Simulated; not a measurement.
## Single-point calculation, with input and output: K8Zn8F24

System: K8Zn8F24 (defect cell, 40 atoms in the cell).
Method: DFT, HSE06, PAW, plane waves (unnamed code).

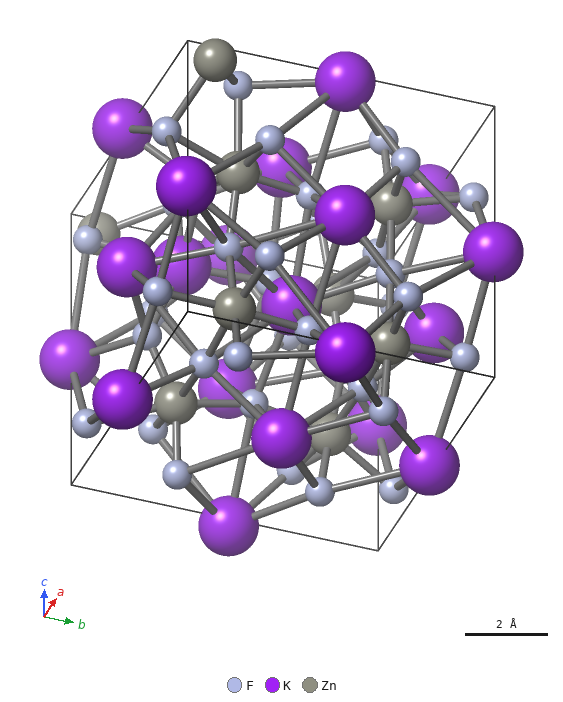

**Figure 1.** The structure as given in the input (ball-and-stick view of the cell of the calculation, seen at an oblique angle).

The input
```yaml
crystal:
  lattice:
    - [8.104526, 0.000000, 0.000000]
    - [0.000000, 8.104526, 0.000000]
    - [0.000000, 0.000000, 8.104526]
  atoms:
    - { symbol: F, position: [0.153341, 0.992723, 0.127258] }
    - { symbol: F, position: [0.194953, 0.271552, 0.979129] }
    - { symbol: F, position: [0.261537, 0.711407, 0.980251] }
    - { symbol: F, position: [0.243340, 0.791908, 0.464467] }
    - { symbol: F, position: [0.837417, 0.226722, 0.992500] }
    - { symbol: F, position: [0.708713, 0.244093, 0.482425] }
    - { symbol: F, position: [0.733923, 0.738987, 0.981807] }
    - { symbol: F, position: [0.751755, 0.755079, 0.481085] }
    - { symbol: F, position: [0.989806, 0.270919, 0.277470] }
    - { symbol: F, position: [0.992335, 0.271539, 0.703985] }
    - { symbol: F, position: [0.991612, 0.721605, 0.235676] }
    - { symbol: F, position: [0.999557, 0.710307, 0.725113] }
    - { symbol: F, position: [0.502553, 0.241942, 0.184936] }
    - { symbol: F, position: [0.550034, 0.213232, 0.805519] }
    - { symbol: F, position: [0.490260, 0.763604, 0.232691] }
    - { symbol: F, position: [0.508697, 0.804377, 0.725314] }
    - { symbol: F, position: [0.271425, 0.144774, 0.412514] }
    - { symbol: F, position: [0.188755, 0.983031, 0.779983] }
    - { symbol: F, position: [0.258433, 0.496743, 0.255362] }
    - { symbol: F, position: [0.298794, 0.535545, 0.686300] }
    - { symbol: F, position: [0.750174, 0.997027, 0.233588] }
    - { symbol: F, position: [0.833253, 0.994787, 0.770178] }
    - { symbol: F, position: [0.731666, 0.498032, 0.223214] }
    - { symbol: F, position: [0.724083, 0.505078, 0.729329] }
    - { symbol: K, position: [0.993174, 0.998089, 0.466706] }
    - { symbol: K, position: [0.990707, 0.516856, 0.980230] }
    - { symbol: K, position: [0.999498, 0.512231, 0.480600] }
    - { symbol: K, position: [0.495045, 0.979542, 0.993704] }
    - { symbol: K, position: [0.521393, 0.983959, 0.466488] }
    - { symbol: K, position: [0.496014, 0.497026, 0.975068] }
    - { symbol: K, position: [0.513652, 0.523317, 0.461632] }
    - { symbol: K, position: [0.288737, 0.249021, 0.684016] }
    - { symbol: Zn, position: [0.235986, 0.251953, 0.211959] }
    - { symbol: Zn, position: [0.024640, 0.080447, 0.931352] }
    - { symbol: Zn, position: [0.235075, 0.752503, 0.219700] }
    - { symbol: Zn, position: [0.248373, 0.757898, 0.727329] }
    - { symbol: Zn, position: [0.748468, 0.247500, 0.230813] }
    - { symbol: Zn, position: [0.761386, 0.254764, 0.727630] }
    - { symbol: Zn, position: [0.748072, 0.750041, 0.225645] }
    - { symbol: Zn, position: [0.756230, 0.755179, 0.735905] }
  symmetry: { detect: false }
kpoints:
  mp_grid: { grid: [1, 1, 1], shift: [0.25, 0.25, 0.25] }
hamiltonian:
  xc: hse06
scf:
  occupations: { method: fermi_dirac, width: 0.01 }
output:
  forces: true
  eigenvalues: true
  populations: true
  eigenstates: { kpoints: [[0.25, 0.25, 0.25]], e_range: [-6.0, 6.0], localisation: true }
```

Hardware: 8 threads of AMD EPYC, 14 GiB of memory available, shared host.

Run as:
```bash
dft run in.yaml --threads 8 --pin off --max-ram 13300MiB --runs-dir r --events-out ev --progress --plain
```

The program's output
```
Pseudopotentials: kind: paw
Functional definition: HSE06
  parameter a = 0.25
  parameter omega = 0.11/bohr
  exchange = pbe_x - a*pbe_x_sr(omega) + a*exact_x_sr(omega)
  correlation = pbe_c
Crystal: 40 atoms, lattice volume = 532.332 Å³
Basis set: ecut = 420 eV, 10395 PW (Γ), exchange–correlation on 120×120×120 points (8 copies of the dense FFT grid, shifted against one another)
Bands: 208, of which v1, the nominal top of the filled ones, is band 168 counted from 1 (167 counted from 0)
Symmetry: 1 space group operations
k-points: 1
Non-local potential: F, projectors of the file, l = 0: 2, l = 1: 2, l = 2: 1
Non-local potential: K, projectors of the file, l = 0: 3, l = 1: 2, l = 2: 2
Non-local potential: Zn, projectors of the file, l = 0: 2, l = 1: 2, l = 2: 3, l = 3: 1
PAW form: soft (Blöchl's): semilocal exchange-correlation on the pseudo side does not see the compensation charge
PAW frozen core: F, regenerated for the run's functional, and the local potential with it (the file was generated under x = pbe(κ = 0.804, μ = 0.2195149727645171), c = pbe(β = 0.06672455060314922))
PAW frozen core: K, regenerated for the run's functional, and the local potential with it (the file was generated under x = pbe(κ = 0.804, μ = 0.2195149727645171), c = pbe(β = 0.06672455060314922))
PAW frozen core: Zn, regenerated for the run's functional, and the local potential with it (the file was generated under x = pbe(κ = 0.804, μ = 0.2195149727645171), c = pbe(β = 0.06672455060314922))
PAW one-centre angular grid: F, 110 points (default); XC on 64 Gauss nodes
PAW one-centre angular grid: K, 110 points (default); XC on 64 Gauss nodes
PAW one-centre angular grid: Zn, 590 points (default); XC on 64 Gauss nodes
Initial density: superposition of atomic densities (neutral atoms: chi_scale 0, normalization atom), corrected by the library's trained network
Initial wavefunctions: pseudopotential atomic-orbital guess
Functional: x = pbe(κ = 0.804, μ = 0.2195149727645171), c = pbe(β = 0.06672455060314922), warm-up for x = pbe(κ = 0.804, μ = 0.2195149727645171) + 0.25 (exact − pbe) at short range (hse, ω = 0.20786987370883472 Å⁻¹), c = pbe(β = 0.06672455060314922); HSE06 as pw.x's `hse` composes it (authors' and Libxc's form: `xc: wpbeh`)
SCF iter   1: F=—  HF=-58287.279547 eV  |F-HF|=—  |Δ(HF+E_count)|=         —  Δρ=1.47e-3  dr2=1.02e-2  ethr=1.77e-3  ⟨swp⟩=17.0  Hψ=1140  notcnv=0
preconditioner: auto → none  [insulator: Δε(μ)=4.858 eV  Ē_g=17.078 eV  σ=0.010 eV  W_gap=1.00  n_scr=146 (ndim 8)  ℏωp=29.5 eV  f_vac=0.082  D(μ)=0.00/eV (n_scr^D=0)]
SCF iter   2: F=—  HF=-58287.280769 eV  |F-HF|=—  |Δ(HF+E_count)|=   1.22e-3  Δρ=1.03e-3  dr2=3.16e-3  ethr=3.05e-6  ⟨swp⟩=9.0  Hψ=798  notcnv=0
iter 3 solved again at ethr=7.40e-8 eV; its pass at ethr=9.40e-7 eV (dr2=2.49e-4 eV) is discarded
SCF iter   3: F=-58287.280781 eV  HF=-58287.280341 eV  |F-HF|=4.40e-4  |Δ(HF+E_count)|=   4.28e-4  Δρ=3.11e-4  dr2=2.49e-4  ethr=7.40e-8  ⟨swp⟩=2.0  Hψ=916  notcnv=0
SCF 1 stopped early in 3 iterations: F = -58287.280781 eV  dr2 = 2.49e-4
  greatest PAW one-centre occupation: 0.994 electrons in one spin orbital (limit 2), on the Zn atom at site 34 (counted from 0), in its partial waves of l = 2
Initial density: handed on by an earlier stage of this run
Initial wavefunctions: those handed on with the density
Functional: x = pbe(κ = 0.804, μ = 0.2195149727645171) + 0.25 (exact − pbe) at short range (hse, ω = 0.20786987370883472 Å⁻¹), c = pbe(β = 0.06672455060314922); HSE06 as pw.x's `hse` composes it (authors' and Libxc's form: `xc: wpbeh`)
Exchange kernel: α = 0.2500, screened, ω = 0.2079 Å⁻¹, Wigner–Seitz truncation, v(0) = 786.8020 eV·Å³, q-mesh 1×1×1, nearest image of the exchange supercell L = 8.10 Å, pair-density grid 40×40×40, without the augmentation charges, whose exchange is taken in its separable form (sized by the pseudopotential files, 54×54×54 at the most)
Frozen-core exchange: fock
SCF iter   1: F=—  HF=-58292.132372 eV  |F-HF|=—  |Δ(HF+E_count)|=         —  Δρ=1.60e-2  dr2=8.47e-1  ethr=7.40e-7  ⟨swp⟩=10.0  Hψ=1100  notcnv=0
preconditioner: auto → none  [insulator: Δε(μ)=7.434 eV  Ē_g=20.153 eV  σ=0.010 eV  W_gap=1.00  n_scr=146 (ndim 8)  ℏωp=29.5 eV  f_vac=0.082  D(μ)=0.00/eV (n_scr^D=0)]
SCF iter   2: F=—  HF=-58291.857592 eV  |F-HF|=—  |Δ(HF+E_count)|=   2.75e-1  Δρ=5.28e-3  dr2=5.55e-2  ethr=7.40e-7  ⟨swp⟩=5.0  Hψ=956  notcnv=0
SCF iter   3: F=—  HF=-58291.981615 eV  |F-HF|=—  |Δ(HF+E_count)|=   1.24e-1  Δρ=3.74e-3  dr2=3.73e-2  ethr=7.40e-7  ⟨swp⟩=5.0  Hψ=800  notcnv=0
SCF iter   4: F=—  HF=-58291.973841 eV  |F-HF|=—  |Δ(HF+E_count)|=   7.77e-3  Δρ=1.34e-3  dr2=5.57e-3  ethr=7.40e-7  ⟨swp⟩=4.0  Hψ=641  notcnv=0
SCF iter   5: F=—  HF=-58291.973264 eV  |F-HF|=—  |Δ(HF+E_count)|=   5.77e-4  Δρ=2.10e-4  dr2=6.60e-4  ethr=7.40e-7  ⟨swp⟩=3.0  Hψ=405  notcnv=0
SCF iter   6: F=—  HF=-58291.978165 eV  |F-HF|=—  |Δ(HF+E_count)|=   4.90e-3  Δρ=5.37e-4  dr2=8.18e-4  ethr=3.53e-8  ⟨swp⟩=4.0  Hψ=735  notcnv=0
SCF iter   7: F=-58291.977801 eV  HF=-58291.977810 eV  |F-HF|=9.55e-6  |Δ(HF+E_count)|=   3.55e-4  Δρ=5.48e-5  dr2=1.83e-5  ethr=3.53e-8  ⟨swp⟩=4.0  Hψ=624  notcnv=0
SCF 2 stopped early in 7 iterations: F = -58291.977801 eV  dr2 = 1.83e-5
  Residual-converged pass: ⟨swp⟩=3.0  Hψ=543  notcnv=0  max |occ|·‖R‖ = 3.6e-6 eV (tolerance 6.7e-6 eV)  dr2=1.83e-5  dr2_onsite=1.42e-6  max |Δocc| = 0.0e0
  greatest PAW one-centre occupation: 0.995 electrons in one spin orbital (limit 2), on the Zn atom at site 36 (counted from 0), in its partial waves of l = 2
hybrid outer 1: dexx = +1.554e-1 eV, tail = 4.46e-4 eV
SCF iter   1: F=—  HF=-58291.973787 eV  |F-HF|=—  |Δ(HF+E_count)|=         —  Δρ=4.80e-5  dr2=5.14e-6  ethr=6.64e-7  ⟨swp⟩=7.0  Hψ=501  notcnv=0
preconditioner: auto → none  [insulator: Δε(μ)=7.252 eV  Ē_g=19.999 eV  σ=0.010 eV  W_gap=1.00  n_scr=146 (ndim 8)  ℏωp=29.5 eV  f_vac=0.092  D(μ)=0.00/eV (n_scr^D=0)]
SCF iter   2: F=—  HF=-58291.973803 eV  |F-HF|=—  |Δ(HF+E_count)|=   1.57e-5  Δρ=2.58e-5  dr2=1.62e-6  ethr=1.35e-9  ⟨swp⟩=6.0  Hψ=705  notcnv=0
SCF iter   3: F=—  HF=-58291.973803 eV  |F-HF|=—  |Δ(HF+E_count)|=   2.40e-7  Δρ=1.02e-5  dr2=1.66e-7  ethr=4.15e-10  ⟨swp⟩=3.0  Hψ=493  notcnv=0
SCF iter   4: F=—  HF=-58291.973804 eV  |F-HF|=—  |Δ(HF+E_count)|=   8.90e-7  Δρ=7.82e-6  dr2=1.50e-7  ethr=3.37e-11  ⟨swp⟩=7.0  Hψ=730  notcnv=0
SCF iter   5: F=-58291.973804 eV  HF=-58291.973804 eV  |F-HF|=4.23e-9  |Δ(HF+E_count)|=   3.94e-8  Δρ=1.22e-6  dr2=5.71e-9  ethr=3.37e-11  ⟨swp⟩=4.0  Hψ=512  notcnv=0
SCF 3 converged in 5 iterations: F = -58291.973804 eV  dr2 = 5.71e-9
  Residual-converged pass: ⟨swp⟩=3.0  Hψ=379  notcnv=0  max |occ|·‖R‖ = 1.9e-6 eV (tolerance 2.0e-6 eV)  dr2=5.81e-9  dr2_onsite=1.01e-9  max |Δocc| = 0.0e0
```

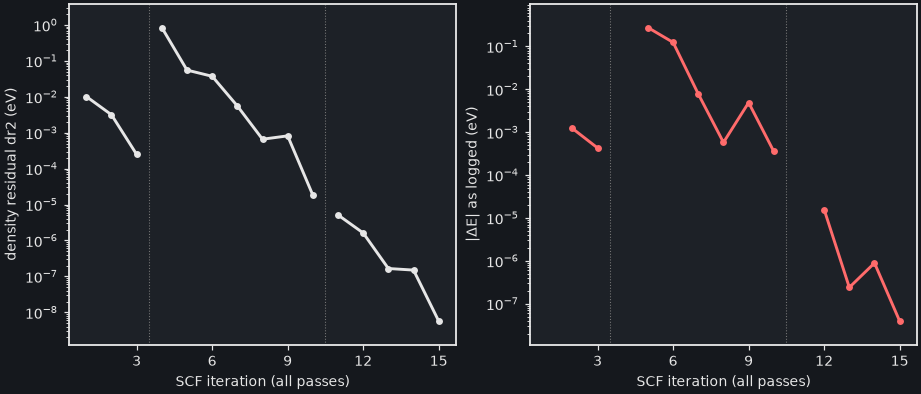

**Figure 2.** Convergence of the self-consistent field: density residual dr2 and size of the energy change against the SCF iteration. The run starts with a semilocal functional; after that each stretch between dotted lines is one SCF of the hybrid functional between two exact rebuilds of the exchange operator by the outer loop. Early passes are stopped at a loose threshold. The passes take 3, 7 and 5 iterations.

```
hybrid outer 2: dexx = +5.780e-6 eV, tail = 9.20e-8 eV, Δε = 2.61e-3 eV (about 4.80e-5 eV left of the loop's levels), ΔF = 6.67e-3 eV/Å (tail 7.18e-4)
NSCF: frozen V_eff on 1 k-points
hybrid SCF converged: 2 outer / 12 inner (+3 warm-up), last move |dexx| = 5.78e-6 eV, tail = 9.20e-8 eV
Stability not checked: this state was not tested for a lower state beside it, because the functional holds exact exchange (a hybrid, or Hartree-Fock), whose exchange loop this test does not read (fock_operator; see scf.lower_state_search)
Free energy (F): -58291.973803 eV
Harris-Foulkes:  -58291.973803 eV  (|F-HF|=4.23e-9)
Internal energy: -58291.973803 eV  (E = F + TS)
E sigma→0 (E₀):  -58291.973803 eV
Fermi energy:    5.690184 eV
--- Per-component energies (eV) ---
  E_band       = -1936.014362
  E_kinetic    = 8108.361678
  E_local      = -33023.359860  (includes V_loc(G=0)·N_el)
  E_nonlocal   = 6857.919970
  E_hartree    = 13144.992175
  E_xc         = -3263.739214
  E_vxc        = -3324.263097  (∫ρ·V_xc dr)
  E_exx        = -1171.917241  (= α·E_x^exact, valence–valence)
  E_paw        = -25460.373642  (= ΣΔE_a)
  E_vpaw       = -4500.867998  (= ΣTr[D̂ρ^β])
  E_aug_tail   = 0.046262  (compensation charges beyond the density's cutoff)
  E_ewald      = -23487.175492
  E_core_change = 3.271565  (= ΣΔE_core)
  E_smearing   = -0.000000  (= −TS)
  E_closure    = -0.000004  (closes the sum)
  Σ components = -58291.973803   (vs F -58291.973803, Δ=-7.28e-12)
--- Forces (eV/Å), atoms counted from 1 ---
  atom   1  F     -0.00681939     0.00063301    -0.00110426
  atom   2  F     -0.02640922    -0.01985803     0.03792331
  atom   3  F     -0.01691249     0.02179585    -0.02093871
  atom   4  F      0.00055184    -0.01173272     0.02309704
  atom   5  F     -0.00786481     0.00673965    -0.00130005
  atom   6  F      0.01463962     0.00167518     0.02793017
  atom   7  F      0.03162565     0.02339914    -0.00784955
  atom   8  F      0.00235157     0.00456924     0.01279371
  atom   9  F      0.02077568    -0.01120164    -0.03772081
  atom  10  F     -0.03391694    -0.00355336     0.00172545
  atom  11  F     -0.00123865     0.02175361    -0.02595650
  atom  12  F      0.00212095     0.02694602     0.01422392
  atom  13  F     -0.03143769    -0.01101331     0.01165727
  atom  14  F      0.01443892    -0.02040835     0.01562494
  atom  15  F     -0.00064950     0.00114870    -0.00948145
  atom  16  F     -0.00112597    -0.00544902    -0.00096954
  atom  17  F      0.01009548    -0.00078053    -0.02073870
  atom  18  F     -0.04235726    -0.00188450     0.04238247
  atom  19  F     -0.00022698    -0.01851618    -0.00678957
  atom  20  F      0.00668894     0.00522290    -0.00556898
  atom  21  F      0.02190384     0.00888206    -0.03090332
  atom  22  F     -0.02210875     0.00622424    -0.00675758
  atom  23  F      0.00844514    -0.01252531    -0.00082043
  atom  24  F      0.01326167    -0.03247173     0.00509513
  atom  25  K      0.01442890     0.01255564     0.02650024
  atom  26  K      0.01609871    -0.01555246    -0.01875542
  atom  27  K      0.02200876    -0.02621957     0.02478518
  atom  28  K     -0.01396780     0.02413181    -0.02148214
  atom  29  K     -0.03263891     0.03333381     0.03487145
  atom  30  K     -0.02305825    -0.01899358    -0.02193048
  atom  31  K     -0.03674187    -0.03948938     0.02591334
  atom  32  K      0.03400609     0.00374931    -0.02484658
  atom  33  Zn     0.02982865     0.06234412     0.02837679
  atom  34  Zn     0.05482967    -0.02048023    -0.01855617
  atom  35  Zn    -0.00226482    -0.01222522     0.01667043
  atom  36  Zn     0.01134165    -0.00941673    -0.02232834
  atom  37  Zn    -0.00667406     0.01452521    -0.00130204
  atom  38  Zn    -0.02843014     0.03734251    -0.03783031
  atom  39  Zn     0.01180136    -0.01444389    -0.00448368
  atom  40  Zn    -0.00639771    -0.01059315    -0.00128769
  max |Σ_I F_I| component: 1.63e-4 eV/Å
--- Band table (eV) ---
  k-point 0: bands = ["-25.8992", "-25.7702", "-25.7637", "-25.7511", "-25.7465", "-25.7213", "-25.6851", "-25.2619", "-20.9260", "-20.8022", "-20.6057", "-20.5712", "-20.4614", "-20.3852", "-20.3575", "-20.3194", "-20.2435", "-20.2158", "-20.1834", "-20.1463", "-20.1150", "-20.0929", "-20.0567", "-20.0407", "-19.9808", "-19.9649", "-19.9451", "-19.9004", "-19.8800", "-19.8562", "-19.7694", "-19.7014", "-8.2410", "-8.1364", "-8.1086", "-8.0826", "-8.0410", "-8.0310", "-8.0235", "-8.0057",
      "-7.9825", "-7.9718", "-7.9661", "-7.9551", "-7.9323", "-7.9213", "-7.9142", "-7.9077", "-7.8971", "-7.8813", "-7.8746", "-7.8674", "-7.8343", "-7.5607", "-7.4939", "-7.4726", "-3.6684", "-3.5308", "-3.4716", "-3.4460", "-3.4209", "-3.2798", "-3.1905", "-3.1606", "-3.1022", "-3.0883", "-3.0529", "-2.9733", "-2.9228", "-2.8927", "-2.7893", "-2.7098", "-2.5538", "-2.5106", "-2.4821", "-2.4608", "-2.4352", "-2.4115", "-2.3880", "-2.3412",
      "-2.3169", "-2.2909", "-2.2667", "-2.2384", "-2.2265", "-2.2125", "-2.1758", "-2.1561", "-2.1382", "-2.1245", "-2.0895", "-2.0624", "-2.0311", "-2.0085", "-1.9925", "-1.9612", "-1.9186", "-1.8122", "-1.7859", "-1.7513", "-1.6985", "-1.5594", "-1.4973", "-1.2265", "-1.0360", "-0.8462", "-0.7842", "-0.7165", "-0.6534", "-0.5921", "-0.5222", "-0.4448", "-0.3509", "-0.3123", "-0.2783", "-0.1609", "-0.1418", "-0.0580", "-0.0255", "0.0048",
      "0.0470", "0.0632", "0.0928", "0.1416", "0.1683", "0.1821", "0.2270", "0.2537", "0.2920", "0.3238", "0.3529", "0.3680", "0.3945", "0.4062", "0.4417", "0.4516", "0.4784", "0.5284", "0.5441", "0.5772", "0.5923", "0.6326", "0.6452", "0.6640", "0.7305", "0.7470", "0.7751", "0.7816", "0.8181", "0.8359", "0.8555", "0.8806", "0.9011", "0.9291", "0.9439", "1.0044", "1.0132", "1.0478", "1.0778", "1.1153",
      "1.2282", "1.2494", "1.6492", "1.7091", "1.8062", "1.9100", "2.0166", "2.0647", "9.3155", "10.5054", "11.0360", "11.4654", "11.7671", "12.1455", "12.4443", "12.6479", "13.0662", "13.4918", "13.6025", "13.7052", "13.7736", "14.0416", "14.1515", "14.2050", "14.2598", "14.3214", "14.3930", "14.5016", "14.6012", "14.7299", "14.8149", "14.9082", "15.0614", "15.0946", "15.2149", "15.2628", "15.4734", "15.5227", "15.5755", "15.6949",
      "15.7663", "15.9016", "15.9518", "16.0617", "16.1289", "16.1773", "16.3095", "16.3715"]
--- Löwdin populations: 40 sites ---
  site symbol       q [e]
     0      F      7.7420
     1      F      7.7414
     2      F      7.7571
     3      F      7.7529
     4      F      7.7355
     5      F      7.7598
     6      F      7.7563
     7      F      7.7556
     8      F      7.7604
     9      F      7.7508
    10      F      7.7541
    11      F      7.7618
    12      F      7.7569
    13      F      7.7595
    14      F      7.7554
    15      F      7.7581
    16      F      7.7630
    17      F      7.7371
    18      F      7.7611
    19      F      7.7649
    20      F      7.7564
    21      F      7.7430
    22      F      7.7546
    23      F      7.7604
    24      K      8.1754
    25      K      8.1759
    26      K      8.1671
    27      K      8.1725
    28      K      8.1622
    29      K      8.1666
    30      K      8.1622
    31      K      8.1337
    32     Zn     10.4024
    33     Zn     10.4006
    34     Zn     10.3942
    35     Zn     10.3942
    36     Zn     10.3947
    37     Zn     10.4056
    38     Zn     10.3937
    39     Zn     10.3954
  spilling = 0.004184 (of n_electrons = 336.000000)
```

Key numbers

```csv
quantity,value
outcome,converged
electrons treated,336
free energy,−58291.9738 eV
Fermi energy,5.690 eV
largest force (length of the vector),0.075 eV/Å
wall time,75 s (CPU time 9.2 min)
peak memory,2.4 GiB
```

Notes

The k-point mesh is coarse for a cell of this size, so the results may not be converged.
